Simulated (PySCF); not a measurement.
# B2H4Cl− (SMILES B[BH2-]Cl) at CAM-B3LYP/aug-cc-pVDZ (density fitting)

Aim: the vertical ionisation energy of B2H4Cl− at CAM-B3LYP/aug-cc-pVDZ (density fitting), from 2 runs. The job is set up through a Python script.

Program for the calculation: PySCF 2.14.0.

2 further runs of the same task are left out: 2 set aside as unsound or not needed.

### Step 1. Starting point

B2H4Cl− has 7 atoms, charge -1, and is taken as a singlet. SMILES: `B[BH2-]Cl`. Geometry: relaxed at GFN2-xTB.

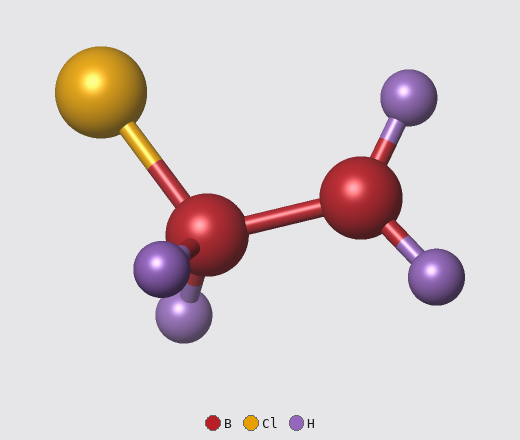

Viewed from a chosen angle; boron red, chlorine amber, hydrogen purple.

### Step 2. The energy at CAM-B3LYP/aug-cc-pVDZ (density fitting)

input.py

```python
# B[BH2-]Cl
from pyscf import gto, dft
from pyscf import df

mol = gto.Mole()
mol.atom = '''
B   -0.832540  -0.102690  -0.575030
B    0.541540   0.210460   0.317780
Cl   1.136380  -1.313640   1.363130
H   -1.443690  -1.119080  -0.629330
H   -1.303990   0.752440  -1.259920
H    0.393860   1.085900   1.146030
H    1.508450   0.486610  -0.362670
'''
mol.max_memory = 1860
mol.charge = -1
mol.verbose = 3
mol.basis = 'aug-cc-pvdz'
mol.build()

mf = dft.RKS(mol)
mf.xc = 'cam-b3lyp'
mf = mf.density_fit(auxbasis=df.aug_etb(mol, beta=2.0))
mf.conv_tol = 1e-10
mf.grids.level = 4
mf.kernel()
if not mf.converged:
    mf = mf.newton().run(mf.mo_coeff, mf.mo_occ)

e_final = mf.e_tot
print('E(%s) = %.9f' % ('CAM-B3LYP', e_final))
```

Started as:

```console
OMP_NUM_THREADS=1 python input.py
```

Output:

```text
converged SCF energy = -512.330213936489
E(CAM-B3LYP) = -512.330213936
```

Run time: 7.2 s. Hardware: 1 thread of AMD EPYC 9R14 (Zen 4), shared host; peak memory 0.47 GiB.

### Step 3. Doublet neutral B2H4Cl at the same level

calc.py

```python
from pyscf import gto, dft
from pyscf import df

mol = gto.M(
    atom=[
    ('B', (-0.832540, -0.102690, -0.575030)),
    ('B', (0.541540, 0.210460, 0.317780)),
    ('Cl', (1.136380, -1.313640, 1.363130)),
    ('H', (-1.443690, -1.119080, -0.629330)),
    ('H', (-1.303990, 0.752440, -1.259920)),
    ('H', (0.393860, 1.085900, 1.146030)),
    ('H', (1.508450, 0.486610, -0.362670)),
],
    spin=1,
    basis='aug-cc-pvdz',
    verbose=3,
    max_memory=1860,
)

mf = dft.UKS(mol, xc='cam-b3lyp')
mf = mf.density_fit(auxbasis=df.aug_etb(mol, beta=2.0))
mf.conv_tol = 1e-10
mf.grids.level = 4
mf.kernel()
if not mf.converged:
    mf = mf.newton().run(mf.mo_coeff, mf.mo_occ)

energy = mf.e_tot
print('Final energy', energy)
```

Started as:

```console
OMP_NUM_THREADS=1 python calc.py
```

Output:

```text
WARN: HOMO -0.303839551632935 >= LUMO -0.303839551632936

converged SCF energy = -512.17970740981  <S^2> = 0.75490894  2S+1 = 2.0049029
Final energy -512.1797074098105
```

Run time: 16 s. Hardware: 1 thread of AMD EPYC 9R14 (Zen 4), shared host; peak memory 0.49 GiB.

### Step 4. Results

Level: CAM-B3LYP/aug-cc-pVDZ (density fitting).

```
                                                              quantity          value
                                         singlet B2H4Cl−: total energy  -512.33021 Eh
                                          singlet B2H4Cl−: HOMO energy       -3.20 eV
                                          singlet B2H4Cl−: LUMO energy        3.39 eV
singlet B2H4Cl−: HOMO–LUMO gap (to an unbound level, set by the basis)        6.59 eV
                                  doublet neutral B2H4Cl: total energy  -512.17971 Eh
                                 doublet neutral B2H4Cl: dipole moment         1.27 D
            doublet neutral B2H4Cl: HOMO energy (highest over α and β)       -9.86 eV
             doublet neutral B2H4Cl: LUMO energy (lowest over α and β)       -5.03 eV
                                          doublet neutral B2H4Cl: ⟨S²⟩          0.755
                   vertical detachment energy (to the doublet neutral)       4.095 eV
```

The vertical ionisation energy comes to 4.10 eV (395 kJ/mol). The negative HOMO energy of the first species, 3.20 eV, lies 0.90 eV below that difference.
